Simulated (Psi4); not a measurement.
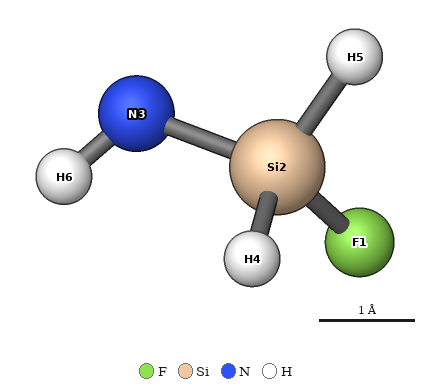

**Figure 1.** The input geometry (ball-and-stick view, seen at a tilt; atoms are numbered from 1 in the order of the input).

Single-point calculation, with input and output: SiNH3F

The run: single-point calculation of SiNH3F, multiplicity 2. Method and program: B3LYP/def2-SVP, UKS, dispersion D3(BJ) (Psi4 1.11).

**What the program printed**
```
Psi4 1.11 release

   => Loading Basis Set <=

    Name: DEF2-SVP
    Role: ORBITAL
    Keyword: BASIS

   => B3LYP-D3(BJ): Empirical Dispersion <=

        s6 =       1.000000
        s8 =       1.988900
        a1 =       0.398100
        a2 =       4.421100

         ---------------------------------------------------------
                                   SCF
                              UKS Reference
                        1 Threads,   1525 MiB Core
         ---------------------------------------------------------

  ==> Geometry <==

    Molecular point group: c1
    Full point group: C1

    Geometry (in Angstrom), charge = 0, multiplicity = 2:

       Center              X                  Y                   Z               Mass
    ------------   -----------------  -----------------  -----------------  -----------------
         F           -1.058840767713     0.091468889443    -0.819510673195    18.998403162730
         SI           0.127659232287     0.398968889443     0.211289326805    27.976926534650
         N            1.017459232287    -0.997631110557     0.621289326805    14.003074004430
         H            1.019859232287     1.364368889443    -0.469510673195     1.007825032230
         H           -0.507440767713     0.936568889443     1.433089326805     1.007825032230
         H            1.766959232287    -1.239031110557    -0.012810673195     1.007825032230

  Running in c1 symmetry.

  Rotational constants: A =      0.82376  B =      0.24562  C =      0.20700 [cm^-1]
  Rotational constants: A =  24695.60019  B =   7363.51350  C =   6205.56007 [MHz]
  Nuclear repulsion =  109.759619065279608

  Charge       = 0
  Multiplicity = 2
  Electrons    = 33
  Nalpha       = 17
  Nbeta        = 16

  ==> Algorithm <==

  SCF Algorithm Type is DF.
  DIIS enabled.
  MOM disabled.
  Fractional occupation disabled.
  Guess Type is SAD.
  Energy threshold   = 1.00e-06
  Density threshold  = 1.00e-06
  Integral threshold = 1.00e-12

  ==> Primary Basis <==

  Basis Set: DEF2-SVP
    Blend: DEF2-SVP
    Number of shells: 29
    Number of basis functions: 61
    Number of Cartesian functions: 64
    Spherical Harmonics?: true
    Max angular momentum: 2

  ==> DFT Potential <==

   => LibXC <=

    Version 7.1.2

   => Composite Functional: B3LYP-D3BJ2B <=

    B3LYP-d3bj2b Hyb-GGA Exchange-Correlation Functional

    Deriv               =              1
    GGA                 =           TRUE
    Meta                =          FALSE

    Exchange Hybrid     =           TRUE
    MP2 Hybrid          =          FALSE

   => Exchange Functionals <=

    0.0800   Slater exchange
    0.7200         Becke 88

   => Exact (HF) Exchange <=

    0.2000               HF

   => Correlation Functionals <=

    0.1900   Vosko, Wilk & Nusair (VWN5_RPA)
    0.8100   Lee, Yang & Parr

   => LibXC Density Thresholds  <==

    XC_HYB_GGA_XC_B3LYP:  1.00E-15

   => Molecular Quadrature <=

    Radial Scheme          =       TREUTLER
    Pruning Scheme         =           NONE
    Nuclear Scheme         =       TREUTLER

    Blocking Scheme        =         OCTREE
    BS radius alpha        =              1
    Pruning alpha          =              1
    Radial Points          =             75
    Spherical Points       =            302
    Total Points           =         130648
    Total Blocks           =           1035
    Max Points             =            256
    Max Functions          =             60
    Weights Tolerance      =       1.00E-15

   => Loading Basis Set <=

    Name: (DEF2-SVP AUX)
    Role: JKFIT
    Keyword: DF_BASIS_SCF

  ==> Integral Setup <==

  DFHelper Memory: AOs need 0.011 GiB; user supplied 0.922 GiB.
  SCF_SUBTYPE=INCORE selected. In-core MEM_DF algorithm will be used.
  Using in-core AOs.

  ==> MemDFJK: Density-Fitted J/K Matrices <==

    J tasked:                   Yes
    K tasked:                   Yes
    wK tasked:                   No
    Memory [MiB]:               944
    Algorithm:                 Core
    Schwarz Cutoff:           1E-12
    Mask sparsity (%):       0.1612
    Fitting Condition:        1E-10

   => Auxiliary Basis Set <=

  Basis Set: (DEF2-SVP AUX)
    Blend: DEF2-UNIVERSAL-JKFIT
    Number of shells: 106
    Number of basis functions: 336
    Number of Cartesian functions: 401
    Spherical Harmonics?: true
    Max angular momentum: 4

  Cached 100.0% of DFT collocation blocks in 0.196 [GiB].

  Minimum eigenvalue in the overlap matrix is 1.8155922996E-02.
  Reciprocal condition number of the overlap matrix is 4.2934272728E-03.
    Using symmetric orthogonalization.

  ==> Pre-Iterations <==

  SCF Guess: Superposition of Atomic Densities via on-the-fly atomic UHF (no occupation information).

   -------------------------
    Irrep   Nso     Nmo
   -------------------------
     A         61      61
   -------------------------
    Total      61      61
   -------------------------

  ==> Iterations <==

                           Total Energy        Delta E     RMS |[F,P]|

   @DF-UKS iter SAD:  -445.16207960461873   -4.45162e+02   0.00000e+00
   @DF-UKS iter   1:  -445.38919890250082   -2.27119e-01   1.25166e-02 DIIS/ADIIS
   @DF-UKS iter   2:  -444.54900189032236    8.40197e-01   2.24906e-02 DIIS/ADIIS
   @DF-UKS iter   3:  -445.67177371904887   -1.12277e+00   2.60043e-03 DIIS/ADIIS
   @DF-UKS iter   4:  -445.67874508830351   -6.97137e-03   2.16627e-03 DIIS/ADIIS
   @DF-UKS iter   5:  -445.68657166490891   -7.82658e-03   4.58814e-04 DIIS/ADIIS
   @DF-UKS iter   6:  -445.68832339738503   -1.75173e-03   2.71024e-04 DIIS/ADIIS
   @DF-UKS iter   7:  -445.68962932609605   -1.30593e-03   1.90927e-04 DIIS/ADIIS
   @DF-UKS iter   8:  -445.69132244463543   -1.69312e-03   1.40838e-04 DIIS/ADIIS
   @DF-UKS iter   9:  -445.69232144195951   -9.98997e-04   8.50881e-05 DIIS
   @DF-UKS iter  10:  -445.69234841911526   -2.69772e-05   7.68938e-05 DIIS
   @DF-UKS iter  11:  -445.69256876456842   -2.20345e-04   5.80046e-05 DIIS
   @DF-UKS iter  12:  -445.69257515429280   -6.38972e-06   1.78874e-05 DIIS
   @DF-UKS iter  13:  -445.69257613959689   -9.85304e-07   5.26534e-06 DIIS
   @DF-UKS iter  14:  -445.69257620392710   -6.43302e-08   6.65235e-07 DIIS
  Energy and wave function converged.

  ==> Post-Iterations <==

   Electrons on quadrature grid:
      Nalpha   =   17.0000266518 ; deviation = 2.665e-05
      Nbeta    =   16.0000276438 ; deviation = 2.764e-05
      Ntotal   =   33.0000542956 ; deviation = 5.430e-05

   @Spin Contamination Metric:   2.444638162E-03
   @S^2 Expected:                7.500000000E-01
   @S^2 Observed:                7.524446382E-01
   @S   Expected:                5.000000000E-01
   @S   Observed:                5.000000000E-01

    Orbital Energies [Eh]
    ---------------------

    Alpha Occupied:

       1A    -66.164781     2A    -24.677123     3A    -14.357164
       4A     -5.330033     5A     -3.694408     6A     -3.691399
       7A     -3.689877     8A     -1.165688     9A     -0.855392
      10A     -0.561686    11A     -0.481834    12A     -0.456439
      13A     -0.448162    14A     -0.405689    15A     -0.355357
      16A     -0.342002    17A     -0.304283

    Alpha Virtual:

      18A      0.036643    19A      0.044397    20A      0.088509
      21A      0.112345    22A      0.130300    23A      0.190260
      24A      0.308665    25A      0.400857    26A      0.419443
      27A      0.432854    28A      0.494055    29A      0.497560
      30A      0.518003    31A      0.618638    32A      0.722206
      33A      0.756225    34A      0.825287    35A      0.848747
      36A      0.872886    37A      0.920395    38A      0.966959
      39A      1.240943    40A      1.254575    41A      1.259229
      42A      1.372087    43A      1.442017    44A      1.529633
      45A      1.560652    46A      1.627978    47A      1.668800
      48A      1.762491    49A      2.023322    50A      2.081563
      51A      2.165333    52A      2.227174    53A      2.418590
      54A      2.484420    55A      2.672768    56A      3.073372
      57A      3.077847    58A      3.159780    59A      3.167941
      60A      3.184498    61A      3.537671

    Beta Occupied:

       1A    -66.164881     2A    -24.676425     3A    -14.339120
       4A     -5.330148     5A     -3.694362     6A     -3.691681
       7A     -3.689998     8A     -1.163935     9A     -0.805380
      10A     -0.556227    11A     -0.472381    12A     -0.449976
      13A     -0.446664    14A     -0.397908    15A     -0.350980
      16A     -0.286208

    Beta Virtual:

      17A     -0.160785    18A      0.043545    19A      0.062301
      20A      0.090797    21A      0.114535    22A      0.135308
      23A      0.192223    24A      0.309482    25A      0.405260
      26A      0.421571    27A      0.437210    28A      0.498606
      29A      0.509586    30A      0.519926    31A      0.625450
      32A      0.740291    33A      0.821247    34A      0.832252
      35A      0.857632    36A      0.880476    37A      0.938373
      38A      0.980775    39A      1.244067    40A      1.255550
      41A      1.260391    42A      1.392015    43A      1.447704
      44A      1.531300    45A      1.563216    46A      1.629271
      47A      1.670848    48A      1.763967    49A      2.026670
      50A      2.104666    51A      2.173122    52A      2.288595
      53A      2.467967    54A      2.541579    55A      2.694638
      56A      3.074353    57A      3.078570    58A      3.163457
      59A      3.170343    60A      3.199313    61A      3.539586

    Final Occupation by Irrep:
              A
    DOCC [    16 ]
    SOCC [     1 ]
    NA   [    17 ]
    NB   [    16 ]

  @DF-UKS Final Energy:  -445.69257620392710

   => Energetics <=

    Nuclear Repulsion Energy =            109.7596190652796082
    One-Electron Energy =                -834.6187591735846354
    Two-Electron Energy =                 311.0298949842941738
    DFT Exchange-Correlation Energy =     -31.8577982542950480
    Empirical Dispersion Energy =          -0.0055328256211851
    VV10 Nonlocal Energy =                  0.0000000000000000
    Total Energy =                       -445.6925762039271035

  UHF NO Occupations:
  HONO-2 :   15  A 1.9997918
  HONO-1 :   16  A 1.9992242
  HONO-0 :   17  A 1.0000000
  LUNO+0 :   18  A 0.0007758
  LUNO+1 :   19  A 0.0002082
  LUNO+2 :   20  A 0.0001502
  LUNO+3 :   21  A 0.0000820

Computation Completed

Properties will be evaluated at   0.000000,   0.000000,   0.000000 [a0]

Properties computed using the SCF density matrix

 Multipole Moments:

 ------------------------------------------------------------------------------------
     Multipole            Electronic (a.u.)      Nuclear  (a.u.)        Total (a.u.)
 ------------------------------------------------------------------------------------

 L = 1.  Multiply by 2.5417464519 to convert [e a0] to [Debye]
 Dipole X            :         -2.5252651            3.1355369            0.6102718
 Dipole Y            :         -0.7924768            0.9208132            0.1283364
 Dipole Z            :         -1.8189406            1.6672067           -0.1517340
 Magnitude           :                                                    0.6418139

 ------------------------------------------------------------------------------------

	total time  =         11 seconds =       0.18 minutes

    Psi4 run time: 0:00:10.75
```

This output came from the following input.

**The input (input.inp)**
```
memory 1.6 GB

molecule molecule1 {
  0 2
  F     -1.561500     0.994300    -1.776700
  Si    -0.375000     1.301800    -0.745900
  N      0.514800    -0.094800    -0.335900
  H      0.517200     2.267200    -1.426700
  H     -1.010100     1.839400     0.475900
  H      1.264300    -0.336200    -0.970000
  symmetry c1
}

set reference uks

energy("b3lyp-d3(bj)/def2-SVP")
```

Run as:
```bash
psi4 -n 1 input.inp input.out
```

**Key numbers**

```csv
quantity,value
outcome,converged
total energy,−445.692576 hartree
dispersion energy,−0.005533 hartree
basis functions,61
⟨S²⟩,0.752
dipole moment,1.63 D
hardware,"1 thread of Intel Xeon @ 2.50GHz (Skylake/Cascade Lake), 176 GiB of memory available, shared host"
wall time,12 s
peak memory,0.42 GiB
```
